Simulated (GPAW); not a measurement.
## 1T-CaI2 monolayer: simulated STM images

What would a tunnelling microscope show on 1T-CaI2 monolayer?

Program: GPAW 26.7.0. Level of theory: GPAW, PAW setups; layer in a repeated cell with vacuum, relaxation of atoms and in-plane cell, in the first sound run; inputs show where later runs differ. Results are calculated unless marked as measured.

## Step 1: The structure

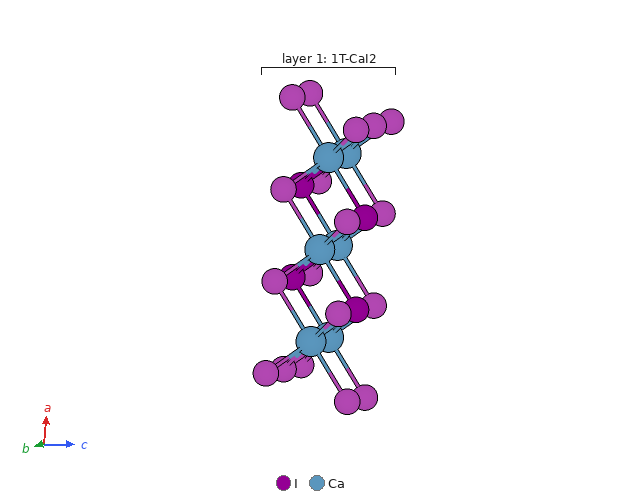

The starting structure, seen from the side, with the c axis across the page (iodine purple, calcium blue). 2×1×1 cells are drawn. Some periodic images of atoms are drawn too.

The cell holds 3 atoms: 2 I and 1 Ca. Its edges and angles: a = 4.550 Å, b = 4.550 Å, c = 17.224 Å, α = 90.0°, β = 90.0°, γ = 120.0°. Vacuum lies along c.

## Step 2: Relaxing the atoms

The atoms are relaxed first, since the surface dipole, and with it the work function, follows the positions of the outer layers.

Input file run.py:

```python
import json
import numpy as np
from ase import Atoms
from ase.filters import FrechetCellFilter
from ase.optimize import BFGS
from gpaw import GPAW, PW

slab = Atoms(
    ['I', 'Ca', 'I'],
    positions=[
        [2.27500, 1.31347, 7.00000],
        [0.00000, 0.00000, 8.61180],
        [-0.00000, 2.62694, 10.22359]],
    cell=[[4.55, 0.0, 0.0], [-2.275, 3.94042, 0.0], [0.0, 0.0, 17.2236]],
    pbc=[True, True, True])

slab.calc = GPAW(mode=PW(600), xc='PBE', kpts={'size': (9, 9, 1), 'gamma': True},
                 occupations={'name': 'fermi-dirac', 'width': 0.05}, nbands='160%',
                 convergence={'density': 1e-05}, maxiter=200,
                 symmetry={'tolerance': 1e-3}, txt='slab.txt')
result = {}
# The in-plane cell is free; stress needs a cell that repeats along all three vectors
path = []
opt = BFGS(FrechetCellFilter(slab, mask=[1, 1, 0, 0, 0, 1]), maxstep=0.2)
opt.attach(lambda: path.append((slab.get_potential_energy(), slab.positions.tolist(), slab.get_forces().tolist())))
result['relaxed'] = bool(opt.run(fmax=0.02, steps=45))
result['path'] = path
result['cell'] = slab.cell.tolist()
print('in-plane lattice', slab.cell.cellpar().round(4)[[0, 1, 5]])
energy = slab.get_potential_energy()
fermi = slab.calc.get_fermi_level()
v = slab.calc.get_electrostatic_potential().mean((0, 1)) - fermi
n = slab.calc.get_pseudo_density().mean((0, 1))
L = slab.cell[2, 2]
z = np.arange(len(v)) * L / len(v)
low, high = slab.positions[:, 2].min(), slab.positions[:, 2].max()
below, above = np.interp([low - 4.8, high + 4.8], z, v)
slopes = [np.interp(x, z, np.gradient(v, z)) for x in (low - 4.8, high + 4.8)]
eps = np.array([[slab.calc.get_eigenvalues(k, s) for k in range(len(slab.calc.get_ibz_k_points()))]
                for s in range(slab.calc.get_number_of_spins())]) - fermi
top, bottom = eps[eps < 0].max(), eps[eps > 0].min()
dipole = slab.get_dipole_moment()[2]
print(f'energy {energy:.4f} eV, Fermi level {fermi:.4f} eV, dipole {dipole:.5f} e A')
print(f'potential 4.8 A off the faces, from the Fermi level: lower {below:.4f} eV, upper {above:.4f} eV')
print(f'slope of the potential there: lower {slopes[0]:.5f}, upper {slopes[1]:.5f} eV/A')
print(f'nearest levels on the mesh: {top:.4f} and {bottom:.4f} eV')
print('magnetic moment', round(slab.get_magnetic_moment(), 3))
result.update(energy=energy, fermi=fermi, dipole=dipole, below=below, above=above, slopes=slopes, edges=[top, bottom],
              z=z.tolist(), v=v.tolist(), n=n.tolist(), positions=slab.positions.tolist(),
              forces=slab.get_forces(apply_constraint=False).tolist(), moments=slab.get_magnetic_moments().tolist())
json.dump(result, open('result.json', 'w'))
```

Started as:

```sh
$ OMP_NUM_THREADS=1 OPENBLAS_NUM_THREADS=1 python run.py
```

The log of the run:

```text
Step          Energy          fmax
BFGS:    0       -9.889931        0.560180
BFGS:    1       -9.903652        0.507588
BFGS:    2       -9.960190        0.125597
BFGS:    3       -9.961452        0.100653
BFGS:    4       -9.962311        0.121048
BFGS:    5       -9.964531        0.145887
BFGS:    6       -9.967895        0.145400
BFGS:    7       -9.971450        0.096919
BFGS:    8       -9.973126        0.032259
BFGS:    9       -9.973423        0.005303
in-plane lattice [  4.5454   4.5454 120.    ]
energy -9.9734 eV, Fermi level -1.6366 eV, dipole 0.00005 e A
potential 4.8 A off the faces, from the Fermi level: lower 4.9359 eV, upper 4.9362 eV
slope of the potential there: lower -0.00017, upper 0.00006 eV/A
nearest levels on the mesh: -1.8138 and 2.1310 eV
magnetic moment 0.0
```

Run time: 4.9 min. Hardware: 1 thread of Intel Xeon Platinum 8375C at 2.90GHz (Ice Lake), shared host; peak memory 0.39 GiB.

Numbers from this step:

* dipole along the normal: 5.45e-5 e·Å
* levels nearest the Fermi level on the mesh: -1.814, 2.131 eV from the Fermi level

Electrostatic potential energy of an electron (without an applied field's), less the Fermi level, planar mean against z:

```tsv
z (Å)	electrostatic potential energy of an electron (without an applied field's), less the Fermi level, planar mean (eV)
0	4.94
1	4.94
2	4.94
3	4.94
4	4.93
5	4.75
6	1.32
7	-10.9
8	-2.45
9	-4.57
10	-7.44
11	-1.61
12	4.56
13	4.92
14	4.94
15	4.94
16	4.94
17	4.94
```

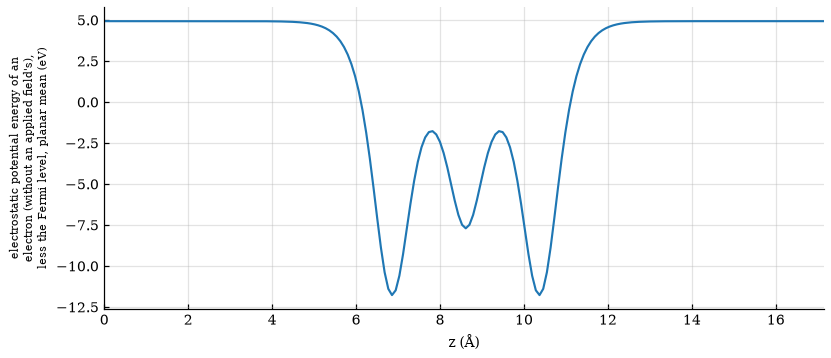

Electrostatic potential energy of an electron (without an applied field's), less the Fermi level, planar mean, plotted against z.

The pseudo valence density, planar mean oscillates, so the rows of the table below give means over windows of 1.14 Å about each position, cut where the curve ends. Its maxima inside the range that stand out by 2 % of the span (Å: e/Å³): 6.3: 0.218, 7.4: 0.242, 8.6: 0.544, 9.8: 0.242, 10.9: 0.218. Its minima: 6.9: 0.110, 7.7: 0.196, 9.5: 0.196, 10.4: 0.110.

The pseudo valence density, planar mean by z; means over each step:

```tsv
z (Å)	pseudo valence density, planar mean (e/Å³)
2.85	2.5e-5
3.99	7.4e-4
5.13	0.0219
6.27	0.156
7.41	0.199
8.55	0.396
9.69	0.211
10.83	0.161
11.97	0.0302
13.11	0.00109
14.25	3.5e-5
```

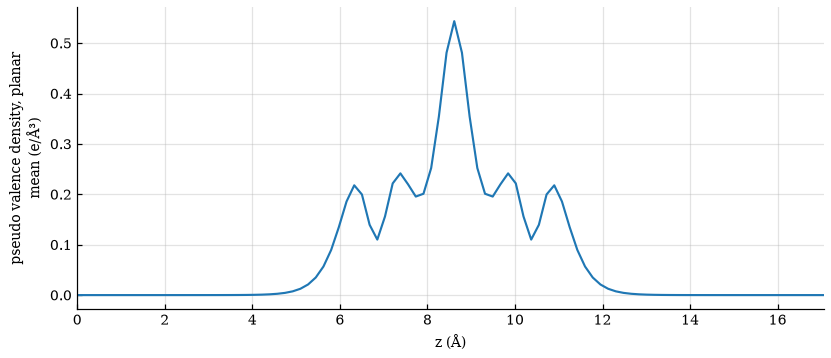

Pseudo valence density, planar mean, plotted against z.

The relaxation lowered the energy of the cell by 0.0835 eV (energies extrapolated to zero smearing; the optimiser's log prints free energies). The largest force left on a free atom is 0.0053 eV/Å.

## Step 3: The slab's potential

With the geometry fixed, the planar mean of the potential gives the vacuum level on each side.

This step: GPAW, PAW setups; slab in vacuum (GPAW 26.7.0).

The cell differs from the one that the last finished run ended in (c 17.224 → 17.537 Å).

Input file run.py:

```python
import json
import numpy as np
from ase import Atoms
from ase.dft.stm import STM
from gpaw import GPAW, PW

slab = Atoms(
    ['I', 'Ca', 'I'],
    positions=[
        [2.27271, 1.31215, 7.00000],
        [-0.00000, -0.00000, 8.76841],
        [-0.00000, 2.62429, 10.53681]],
    cell=[[4.54542, 0.0, 0.0], [-2.27271, 3.93645, 0.0], [0.0, 0.0, 17.5368]],
    pbc=[True, True, False])

slab.calc = GPAW(mode=PW(400), xc='PBE', kpts={'size': (9, 9, 1), 'gamma': True},
                 occupations={'name': 'fermi-dirac', 'width': 0.05}, nbands='160%',
                 convergence={'density': 1e-05}, maxiter=200,
                 poissonsolver={'dipolelayer': 'xy'},
                 symmetry={'tolerance': 1e-3}, txt='slab.txt')
result = {}
energy = slab.get_potential_energy()
fermi = slab.calc.get_fermi_level()
v = slab.calc.get_electrostatic_potential().mean((0, 1)) - fermi
n = slab.calc.get_pseudo_density().mean((0, 1))
L = slab.cell[2, 2]
z = np.arange(len(v)) * L / len(v)
low, high = slab.positions[:, 2].min(), slab.positions[:, 2].max()
below, above = np.interp([low - 4.8, high + 4.8], z, v)
slopes = [np.interp(x, z, np.gradient(v, z)) for x in (low - 4.8, high + 4.8)]
eps = np.array([[slab.calc.get_eigenvalues(k, s) for k in range(len(slab.calc.get_ibz_k_points()))]
                for s in range(slab.calc.get_number_of_spins())]) - fermi
top, bottom = eps[eps < 0].max(), eps[eps > 0].min()
dipole = slab.get_dipole_moment()[2]
print(f'energy {energy:.4f} eV, Fermi level {fermi:.4f} eV, dipole {dipole:.5f} e A')
print(f'potential 4.8 A off the faces, from the Fermi level: lower {below:.4f} eV, upper {above:.4f} eV')
print(f'slope of the potential there: lower {slopes[0]:.5f}, upper {slopes[1]:.5f} eV/A')
print(f'nearest levels on the mesh: {top:.4f} and {bottom:.4f} eV')
print('magnetic moment', round(slab.get_magnetic_moment(), 3))
result.update(energy=energy, fermi=fermi, dipole=dipole, below=below, above=above, slopes=slopes, edges=[top, bottom],
              z=z.tolist(), v=v.tolist(), n=n.tolist(), positions=slab.positions.tolist(),
              forces=slab.get_forces(apply_constraint=False).tolist(), moments=slab.get_magnetic_moments().tolist())

# Images need the states of the whole zone, up to time reversal
slab.calc = slab.calc.fixed_density(symmetry={'point_group': False}, txt='states.txt', nbands='280%',
                                    convergence={'bands': 'CBM+2.3'})
stm = STM(slab)
result['stm'] = []
for bias in [-1.5, 2.0]:
    height = high + 3.5
    current = stm.get_averaged_current(bias, height)
    x, y, h = stm.scan(bias, current)
    i, f = divmod(height / L * stm.ldos.shape[2], 1)
    I = abs((1 - f) * stm.ldos[:, :, int(i)] + f * stm.ldos[:, :, int(i) + 1])
    print(f'bias {bias} V: mean current at 3.5 A {current:.4e}, corrugation {np.ptp(h):.4f} A')
    result['stm'].append(dict(bias=bias, current=current, h=(h - high).tolist(), I=I.tolist()))
json.dump(result, open('result.json', 'w'))
```

The log of the run:

```text
energy -9.9464 eV, Fermi level -1.0487 eV, dipole 0.00032 e A
potential 4.8 A off the faces, from the Fermi level: lower 4.2900 eV, upper 4.2883 eV
slope of the potential there: lower -0.00012, upper 0.00012 eV/A
nearest levels on the mesh: -2.4606 and 1.4829 eV
magnetic moment 0.0
bias -1.5 V: mean current at 3.5 A 0.0000e+00, corrugation 0.0000 A
bias 2.0 V: mean current at 3.5 A 1.0765e-05, corrugation 0.6394 A
```

Wall time 89 s (1 thread); peak memory 0.42 GiB.

This step gave:

```yaml
dipole_along_the_normal: 3.19e-4 e·Å
levels_nearest_the_fermi_level_on_the_mesh: -2.461, 1.483 eV from the Fermi level
upper_work_function: 4.288 eV
lower_work_function: 4.290 eV
corrugation_2: 0.6394 Å
upper_ionisation_energy: 6.749 eV
```

Table of electrostatic potential energy of an electron (without an applied field's), less the Fermi level, planar mean by z:

```tsv
z (Å)	electrostatic potential energy of an electron (without an applied field's), less the Fermi level, planar mean (eV)
0	4.29
1	4.29
2	4.29
3	4.29
4	4.28
5	4.17
6	1.95
7	-12.3
8	-2.46
9	-6.98
10	-5.52
11	-5.18
12	3.69
13	4.26
14	4.29
15	4.29
16	4.29
17	4.29
```

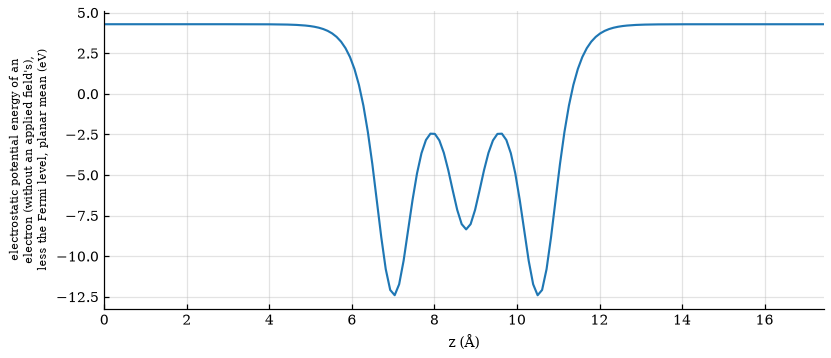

Electrostatic potential energy of an electron (without an applied field's), less the Fermi level, planar mean, plotted against z.

The pseudo valence density, planar mean oscillates, so the rows of the table below give means over windows of 1.08 Å about each position, cut where the curve ends. Its maxima inside the range that stand out by 2 % of the span (Å: e/Å³): 6.5: 0.219, 7.6: 0.239, 8.9: 0.518, 10.0: 0.239, 11.0: 0.218. Its minima: 6.9: 0.115, 8.0: 0.195, 9.5: 0.195, 10.6: 0.115.

Pseudo valence density, planar mean against z; means over each step:

```tsv
z (Å)	pseudo valence density, planar mean (e/Å³)
2.70	9.2e-6
3.78	2.4e-4
4.86	0.00604
5.94	0.101
7.02	0.177
8.10	0.276
9.18	0.344
10.26	0.183
11.34	0.140
12.42	0.0130
13.50	5.2e-4
14.58	2.0e-5
```

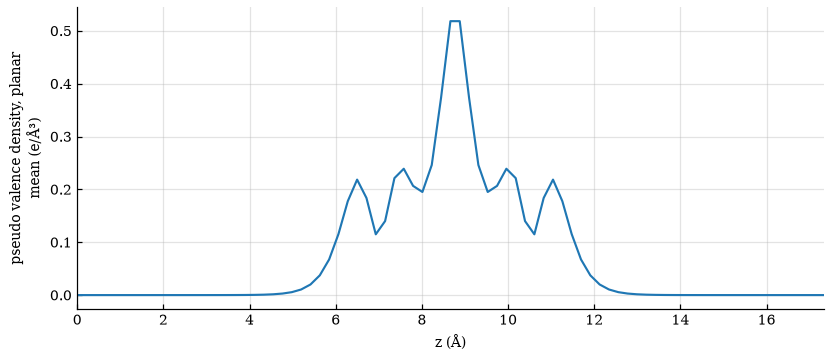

Pseudo valence density, planar mean against z.

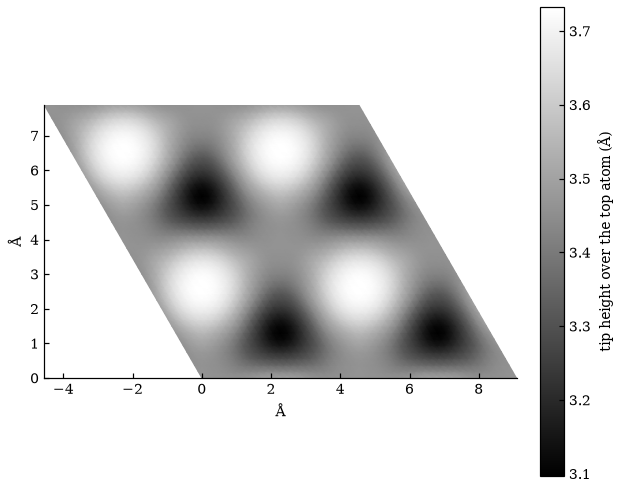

Tip height over the top atom over a1 and a2. Sample bias 2 V, constant current at the mean current 3.5 Å over the top atom. The cell is repeated, with its origin at the lower left corner.

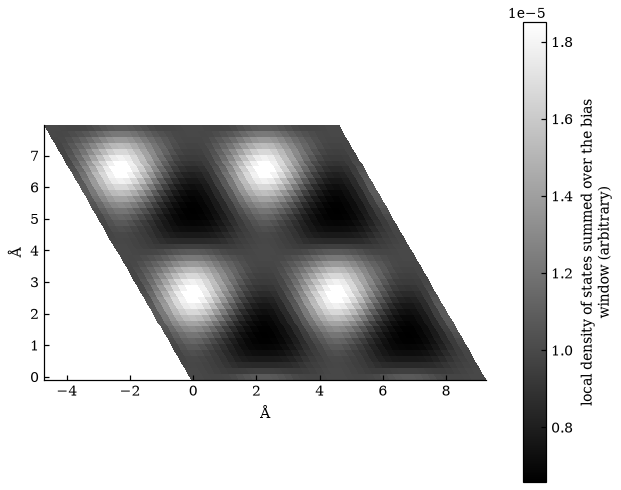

Local density of states summed over the bias window over a1 and a2. Sample bias 2 V, constant height 3.5 Å over the top atom. The cell is repeated, with its origin at the lower left corner.

The layer is gapped, so the Fermi level lies somewhere inside the gap, set by smearing and numerics, and these work functions are no property of the material; the band edges below the vacuum level are. The potential is flat to 1.2e-4 eV/Å where it is read, so the vacuum is wide enough. At -1.5 V the search found no usable constant-current contour near the set height, since the window lies inside the gap and carries no current, so the printed corrugation is no image; it is left out.

## Step 4: A changed run

One more run, with changed settings.

run.py, as its differences from that of step 3:

```diff
@@ -3,4 +3,3 @@
 from ase import Atoms
-from ase.dft.stm import STM
-from gpaw import GPAW, PW
+from gpaw import GPAW
 
@@ -15,5 +14,5 @@
 
-slab.calc = GPAW(mode=PW(400), xc='PBE', kpts={'size': (9, 9, 1), 'gamma': True},
+slab.calc = GPAW(mode='fd', h=0.4, xc='PBE', kpts={'size': (9, 9, 1), 'gamma': True},
                  occupations={'name': 'fermi-dirac', 'width': 0.05}, nbands='160%',
-                 convergence={'density': 1e-05}, maxiter=200,
+                 convergence={'density': 1e-05}, maxiter=100,
                  poissonsolver={'dipolelayer': 'xy'},
@@ -42,16 +41,2 @@
               forces=slab.get_forces(apply_constraint=False).tolist(), moments=slab.get_magnetic_moments().tolist())
-
-# Images need the states of the whole zone, up to time reversal
-slab.calc = slab.calc.fixed_density(symmetry={'point_group': False}, txt='states.txt', nbands='280%',
-                                    convergence={'bands': 'CBM+2.3'})
-stm = STM(slab)
-result['stm'] = []
-for bias in [-1.5, 2.0]:
-    height = high + 3.5
-    current = stm.get_averaged_current(bias, height)
-    x, y, h = stm.scan(bias, current)
-    i, f = divmod(height / L * stm.ldos.shape[2], 1)
-    I = abs((1 - f) * stm.ldos[:, :, int(i)] + f * stm.ldos[:, :, int(i) + 1])
-    print(f'bias {bias} V: mean current at 3.5 A {current:.4e}, corrugation {np.ptp(h):.4f} A')
-    result['stm'].append(dict(bias=bias, current=current, h=(h - high).tolist(), I=I.tolist()))
 json.dump(result, open('result.json', 'w'))
```

The log of the run:

```text
energy -16.9208 eV, Fermi level -6.7446 eV, dipole 0.00016 e A
potential 4.8 A off the faces, from the Fermi level: lower 6.7454 eV, upper 6.7438 eV
slope of the potential there: lower -0.00008, upper 0.00008 eV/A
nearest levels on the mesh: -0.0038 and 0.0222 eV
magnetic moment 0.0
```

The job ended after 17 s (1 thread; peak memory 0.14 GiB).

The run finished. A setting was moved off its sound value on purpose, so it serves as a test and not as the result.

The fault put into the input: a grid far too coarse (mode = "fd" and h = 0.4).

The two runs compared:

```tsv
quantity	this run	sound run	difference
upper work function (eV)	6.7438	4.2883	2.46
lower work function (eV)	6.7454	4.2900	2.46
```

One result that differs is the upper work function, 6.74 eV against 4.29 eV.

## Step 5: Results

```yaml
work_function_both_faces_fermi_level_placed_in_the_gap_by_the_smearing: 4.29 eV
ionisation_energy_from_the_upper_face_highest_filled_level_on_the_mesh: 6.75 eV
electron_affinity_from_the_upper_face_lowest_empty_kohn_sham_level_on_the_mesh: 2.81 eV
dipole_along_the_normal: 3.2e-4 e Å, near the numerical noise
corrugation_at_2_v: 0.639 Å
```

At 2 V the tip height varies by 0.64 Å over the cell. Negative sample bias images filled states, positive bias empty ones. The levels nearest the Fermi level on the mesh lie 3.94 eV apart, so the slab is gapped there: the smearing puts the Fermi level inside the gap, and from either face the ionisation energy is the work function plus 2.5 eV. Both are Kohn-Sham levels on the mesh, and semilocal gaps are too small, so the affinity tends to come out too large and the ionisation energy too small. The images are of Tersoff-Hamann type: an s-wave tip, no tip-sample forces, heights closer than in a microscope. With elements this heavy, spin-orbit coupling can move band edges by tenths of an eV. Biases count from a Fermi level whose place in the gap is arbitrary, so only their reach past the band edges has a meaning. The small printed dipole stands for a step of -3.2 meV from the lower to the upper face, and the probes find -1.7 meV; values this small are near the numerical noise of both. The layer's cell and atoms come from the relaxation; spin-orbit coupling and temperature are left out.

[Logs are printed without paths, hosts, clocks, repeated set-up lines and the standing remarks that a program may print on its own settings, such as how far it seeks lower states.]

[Hosts, paths, dates, database ids (printed as entryN), source tags and the programs' standing remarks are cut or masked in the printed files.]
